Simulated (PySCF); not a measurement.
Saddle-point search, with input and output: C5H7NO

C5H7NO, SMILES O=CC1=CCNC1, computed with PBE0-D3(BJ)/def2-SVP saddle search from the GFN2-xTB point and Hessian, gas phase (PySCF 2.14.0).

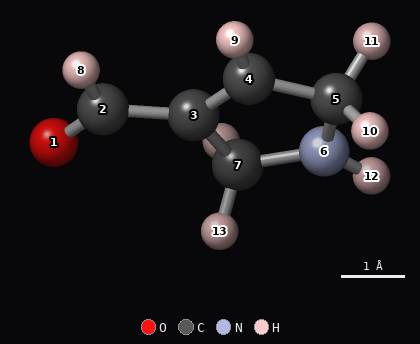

*The starting structure (ball-and-stick view, seen at a tilt; atoms are numbered from 1 in the order of the input).*

Bond lengths as drawn: C–C 1.34 to 1.50 Å, C–H 1.08 to 1.11 Å, C–N 1.43 to 1.44 Å, C–O 1.21 Å and H–N 1.00 Å.

## Input file
```
{"job": {"xc": "PBE0", "basis": "def2-SVP", "kind": "refine"}, "charge": 0, "multiplicity": 1}
O      3.016721     0.379096    -0.286374
C      2.167709    -0.450575    -0.073044
C      0.736849    -0.197855    -0.016434
C     -0.218100    -1.104741     0.218520
C     -1.570808    -0.480441     0.200960
N     -1.270585     0.893199    -0.073853
C      0.132642     1.164368    -0.222896
H      2.434925    -1.512553     0.102451
H     -0.073528    -2.154965     0.400902
H     -2.082883    -0.625844     1.169143
H     -2.208285    -0.946329    -0.571836
H     -1.971478     1.599137    -0.153349
H      0.515309     1.878134     0.523966
H      0.391512     1.559369    -1.218155
```

The first line tells a small driver script what to run in PySCF; the rest is the geometry in Å.

Command:
```bash
OMP_NUM_THREADS=1 python <driver script> task.json out
```

## Output
```
step      E/eV     max force
  0     -8818.54460   0.6593
  1     -8818.57690   0.1845
  2     -8818.57775   0.0218
  3     -8818.57777   0.0125
```

## Trajectory as extended XYZ (Å, eV, eV/Å), 4 frames, from step=0 to step=3
```
14
Properties=species:S:1:pos:R:3:forces:R:3 step=0 energy=-8818.54460
O     3.0167    0.3791   -0.2864   -0.0040   0.2190  -0.0370
C     2.1677   -0.4506   -0.0730    0.0930  -0.1880   0.0270
C     0.7368   -0.1979   -0.0164   -0.1210   0.6390  -0.1080
C    -0.2181   -1.1047    0.2185   -0.3010   0.2280  -0.0210
C    -1.5708   -0.4804    0.2010    0.0130   0.4700  -0.0880
N    -1.2706    0.8932   -0.0739    0.4220  -0.3760   0.0360
C     0.1326    1.1644   -0.2229   -0.3380  -0.1030   0.0420
H     2.4349   -1.5126    0.1025    0.1720  -0.3620   0.0540
H    -0.0735   -2.1550    0.4009    0.1960  -0.6120   0.0980
H    -2.0829   -0.6258    1.1691   -0.1570  -0.2120   0.2000
H    -2.2083   -0.9463   -0.5718   -0.1780  -0.2650  -0.0880
H    -1.9715    1.5991   -0.1533   -0.2590   0.2440  -0.0250
H     0.5153    1.8781    0.5240    0.2410   0.1840   0.0960
H     0.3915    1.5594   -1.2182    0.2210   0.1330  -0.1870
14
Properties=species:S:1:pos:R:3:forces:R:3 step=1 energy=-8818.57690
O     3.0024    0.3845   -0.2795    0.0040  -0.0420   0.0060
C     2.1647   -0.4609   -0.0702   -0.0030   0.0980  -0.0160
C     0.7283   -0.1852   -0.0193    0.0240  -0.1040   0.0160
C    -0.2265   -1.1008    0.2175    0.0570  -0.0630   0.0070
C    -1.5817   -0.4730    0.2008   -0.0450  -0.1150   0.0250
N    -1.2694    0.8955   -0.0736   -0.1340   0.1260  -0.0150
C     0.1293    1.1755   -0.2260    0.0980   0.0430  -0.0120
H     2.4481   -1.5315    0.1018   -0.0150   0.0100   0.0000
H    -0.0484   -2.1652    0.4003   -0.0300   0.0690  -0.0110
H    -2.0987   -0.6476    1.1741    0.0220   0.0280  -0.0390
H    -2.2260   -0.9672   -0.5645    0.0270   0.0400   0.0220
H    -1.9782    1.6061   -0.1533    0.0470  -0.0400   0.0040
H     0.5409    1.8948    0.5156   -0.0290  -0.0310  -0.0220
H     0.4151    1.5751   -1.2236   -0.0240  -0.0190   0.0340
14
Properties=species:S:1:pos:R:3:forces:R:3 step=2 energy=-8818.57775
O     3.0036    0.3864   -0.2809    0.0020   0.0060  -0.0010
C     2.1657   -0.4577   -0.0706    0.0050  -0.0210   0.0030
C     0.7290   -0.1882   -0.0190    0.0000   0.0110  -0.0010
C    -0.2260   -1.1029    0.2175   -0.0020  -0.0030   0.0000
C    -1.5817   -0.4745    0.2010    0.0030   0.0080  -0.0020
N    -1.2708    0.8966   -0.0734    0.0100  -0.0100   0.0000
C     0.1305    1.1737   -0.2258   -0.0070  -0.0030   0.0010
H     2.4493   -1.5283    0.1028   -0.0040   0.0100  -0.0010
H    -0.0528   -2.1661    0.4001   -0.0010   0.0010   0.0000
H    -2.0981   -0.6457    1.1732   -0.0010   0.0000   0.0010
H    -2.2256   -0.9646   -0.5646   -0.0010   0.0000  -0.0030
H    -1.9776    1.6072   -0.1531   -0.0030   0.0030   0.0000
H     0.5404    1.8917    0.5156   -0.0010  -0.0010   0.0020
H     0.4142    1.5722   -1.2228   -0.0010  -0.0010   0.0000
14
Properties=species:S:1:pos:R:3:forces:R:3 step=3 energy=-8818.57777
O     3.0028    0.3865   -0.2863   -0.0010  -0.0050   0.0030
C     2.1660   -0.4578   -0.0712   -0.0030   0.0120  -0.0020
C     0.7292   -0.1883   -0.0182    0.0010  -0.0040   0.0010
C    -0.2262   -1.1030    0.2179    0.0000   0.0020   0.0000
C    -1.5817   -0.4743    0.2006   -0.0030  -0.0040   0.0010
N    -1.2705    0.8964   -0.0734   -0.0050   0.0060  -0.0010
C     0.1305    1.1734   -0.2248    0.0040   0.0030  -0.0020
H     2.4504   -1.5269    0.1057    0.0020  -0.0070   0.0000
H    -0.0540   -2.1663    0.4005    0.0030   0.0000   0.0000
H    -2.0988   -0.6454    1.1726   -0.0010  -0.0010  -0.0010
H    -2.2250   -0.9641   -0.5658    0.0000  -0.0010   0.0010
H    -1.9773    1.6071   -0.1538    0.0020  -0.0020   0.0000
H     0.5399    1.8907    0.5176    0.0010   0.0020  -0.0010
H     0.4148    1.5721   -1.2215    0.0010   0.0010   0.0010
```

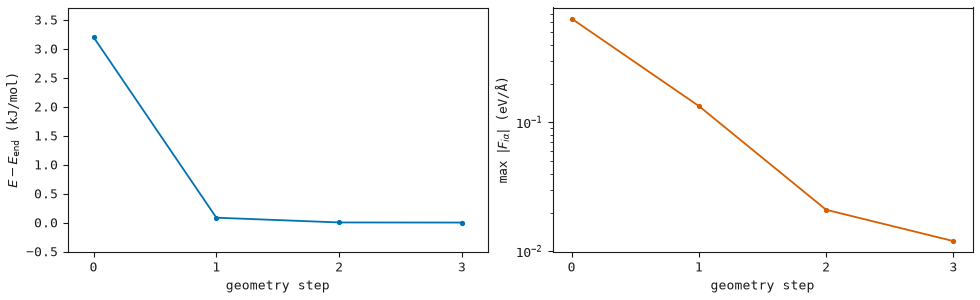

*Progress of the saddle-point search, step by step (steps are counted from 0).*

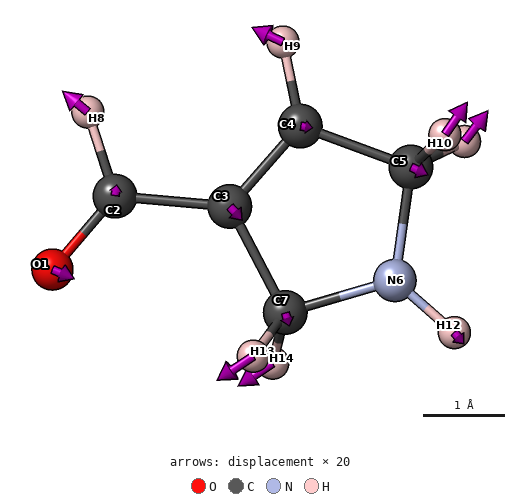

*The starting structure with the displacements as pink arrows, magnified 20 times (ball-and-stick view, seen at a tilt). The two geometries are laid on each other by the best rigid fit.*

The atom that moves furthest after the best rigid fit is H13 (0.028 Å). Largest moves by element: H 0.028 Å, O 0.016 Å, C 0.013 Å, N 0.003 Å. Among the contacts that change: C4–H9 1.076 → 1.093 Å, C2–H8 1.109 → 1.120 Å, C5–H10 1.105 → 1.114 Å, C2–C3 1.454 → 1.463 Å. Over 3 geometry steps the energy falls by 3.20 kJ/mol. Largest force component: 0.64 eV/Å at the start, 0.012 eV/Å at the end. (Atoms are counted from 1 in the order of the input.)

## Summary

- outcome: converged
- total energy: −324.076758 hartree
- hardware: 1 CPU thread, shared host
- wall time: 56 s
- peak memory: 0.62 GiB

Hardware: one thread of Intel Xeon Platinum 8259CL. The machine was shared with other jobs.
